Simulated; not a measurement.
System AcSi₂ (space group Fm-3m, No. 225); source of the atomic positions: the input geometry of an electronic-structure calculation (not necessarily at equilibrium); the starting structure was generated, so it need not be a known form of this composition.

```yaml
crystal:
  lattice:
    - [7.05556, 0.00000, 0.00000]
    - [0.00000, 7.05556, 0.00000]
    - [0.00000, 0.00000, 7.05556]
  atoms:
    - { symbol: Ac, position: [0.00000, 0.00000, 0.00000] }
    - { symbol: Si, position: [0.25000, 0.75000, 0.75000] }
    - { symbol: Si, position: [0.25000, 0.25000, 0.75000] }
    - { symbol: Ac, position: [0.00000, 0.50000, 0.50000] }
    - { symbol: Si, position: [0.25000, 0.25000, 0.25000] }
    - { symbol: Si, position: [0.25000, 0.75000, 0.25000] }
    - { symbol: Ac, position: [0.50000, 0.00000, 0.50000] }
    - { symbol: Si, position: [0.75000, 0.75000, 0.25000] }
    - { symbol: Si, position: [0.75000, 0.25000, 0.25000] }
    - { symbol: Ac, position: [0.50000, 0.50000, 0.00000] }
    - { symbol: Si, position: [0.75000, 0.25000, 0.75000] }
    - { symbol: Si, position: [0.75000, 0.75000, 0.75000] }
```

Describe how the polyhedra about Ac are linked (bonds: Ac–Si below 3.4 Å).

Ac: AcSi8 cube, sharing edges with twelve neighbours.

They form a three-dimensional framework of edge-sharing cubes.

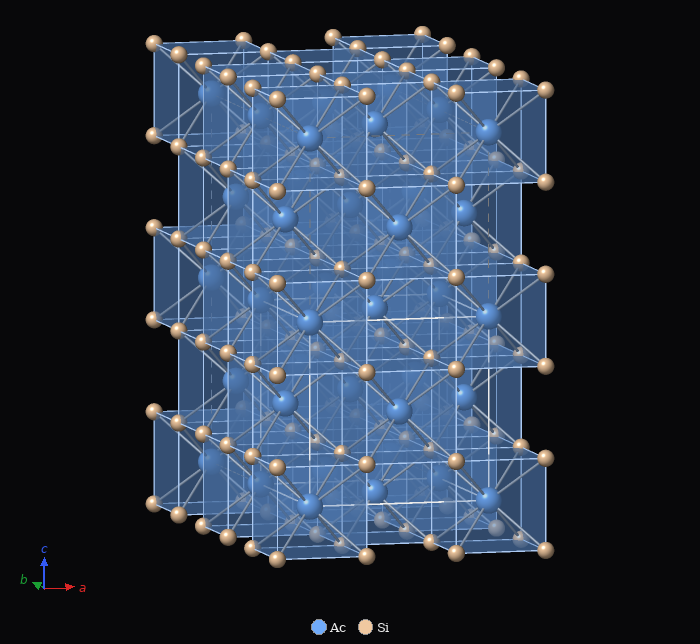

Polyhedra are drawn about Ac (bonds: Ac–Si below 3.4 Å); other atoms are plain spheres.

Run time: the PBEsol single point behind this (3 atoms in its input) took 1.1 s on 4 threads (processor not recorded). The command was `dft run input.yaml --threads 4 --pin off --max-ram 4096MiB --backend cpu --events-out ev --progress --plain --runs-dir out`. The program was a development build.
